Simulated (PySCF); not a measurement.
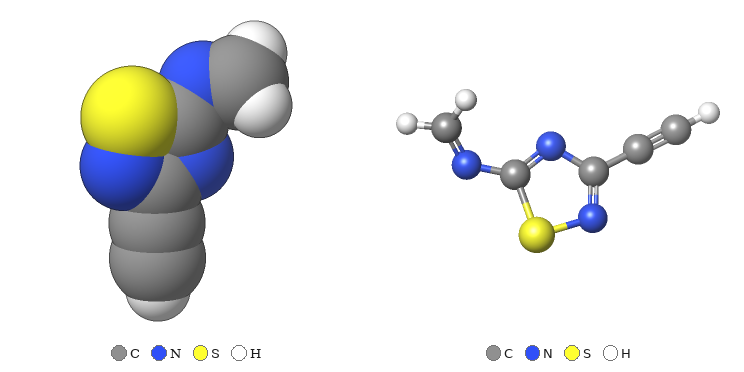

Both panels show the same species.

The computed structure is the end point of a GFN2-xTB optimisation. No frequency run is at hand to confirm it as a minimum.

> Which formula does it have?

C₅H₃N₃S, 12 atoms: 5 carbon, 3 hydrogen, 3 nitrogen and 1 sulfur.

> Write the SMILES.

C#Cc1nsc(N=C)n1

> Name some functional groups or characteristic bonds that it holds.

Among them: alkyne, imine.

> Describe its rings.

Independent rings (smallest set): 1 of 5 members, 1 of them aromatic.

The parts below concern this one geometry. Atoms keep their numbers from picture to picture.

### Shape

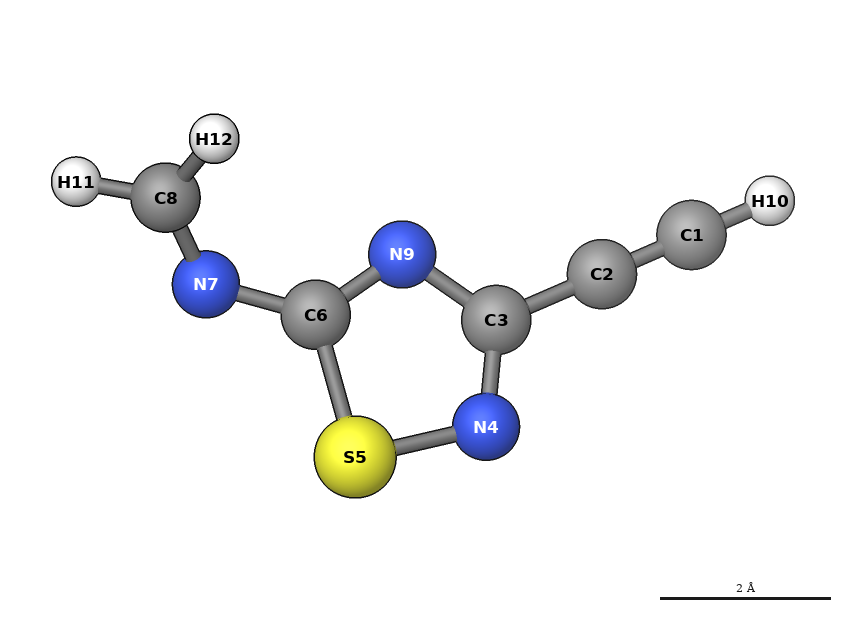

No frequency run is at hand to confirm it as a minimum.

Estimate the angles C2–C1–H10, C1–C2–C3, C2–C3–N4, C2–C3–N9, N4–C3–N9, C3–N4–S5, N4–S5–C6, S5–C6–N7, S5–C6–N9, N7–C6–N9, C6–N7–C8, N7–C8–H11, N7–C8–H12, C3–N9–C6.

```tsv
angle	degrees
C2–C1–H10	179.9
C1–C2–C3	179.3
C2–C3–N4	121.2
C2–C3–N9	120.8
N4–C3–N9	118.0
C3–N4–S5	110.6
N4–S5–C6	90.4
S5–C6–N7	120.3
S5–C6–N9	111.1
N7–C6–N9	128.2
C6–N7–C8	126.1
N7–C8–H11	117.5
N7–C8–H12	124.3
C3–N9–C6	109.8
```

### Quadrupole coupling

No frequency run is at hand to confirm it as a minimum. Electric field gradients from the ground-state density, PBE0/pcSseg-1 (PySCF 2.14.0), non-relativistic apart from any core potentials.

Give the largest field-gradient component, the quadrupole coupling constant and the asymmetry for 14N at N4 (Q = 20.44 mb), 33S at S5 (Q = −67.81 mb), 14N at N7 (Q = 20.44 mb), 14N at N9 (Q = 20.44 mb), 2H at H10 (Q = 2.86 mb), 2H at H11 (Q = 2.86 mb).

```tsv
atom	V_zz (a.u.)	e²qQ/h (MHz)	η
N4	−0.935	−4.49	0.42
S5	2.193	−34.9	0.65
N7	−1.082	−5.20	0.26
N9	−0.887	−4.26	0.11
H10	0.394	0.265	0.00
H11	0.319	0.214	0.02
```

### Ring current

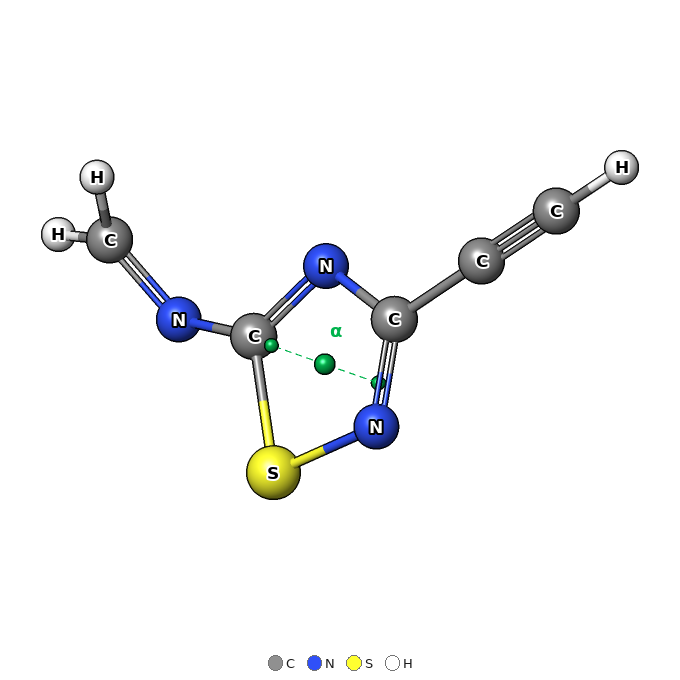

The small points mark where nucleus-independent chemical shifts (NICS) were computed: at the centre of each lettered ring and 1 Å above and below it. No frequency run is at hand to confirm it as a minimum. Level of theory: GIAO PBE0/pcSseg-1 NMR shielding, non-relativistic, gas phase (PySCF 2.14.0).

Give NICS(0), NICS(1) and the out-of-plane component NICS(1)zz for each ring (means of the two sides).

```json
{"ring": "α", "members": "C2N2S", "NICS(0)": "−12.2", "NICS(1)": "−10.7", "NICS(1)zz": "−25.4"}
```

Values in ppm.

> What do the values say about the ring currents?

Ring α: diatropic, as in an aromatic ring. NICS is one index among several.

### Electronic properties

No frequency run is at hand to confirm it as a minimum. Properties computed with PBE0/def2-SVPD, gas phase (PySCF 2.14.0). Excitations: vertical, linear response.

> Estimate the LUMO energy (Kohn–Sham orbital).

−2.30 eV.

> Give the HOMO energy (Kohn–Sham orbital) at this level.

−7.16 eV.

> What is the lowest vertical singlet excitation?

3.86 eV.

> Give the brightest of the 6 lowest singlets at this level.

5.16 eV.

Wall times with 12 atoms in the input: PBE0/pcSseg-1 NMR shielding, 28 s; TDDFT PBE0/def2-SVPD, 41 s. They ran on one thread of Arm Neoverse V1. Each time covers all that its run computed. The hosts were shared, so the times are rough.
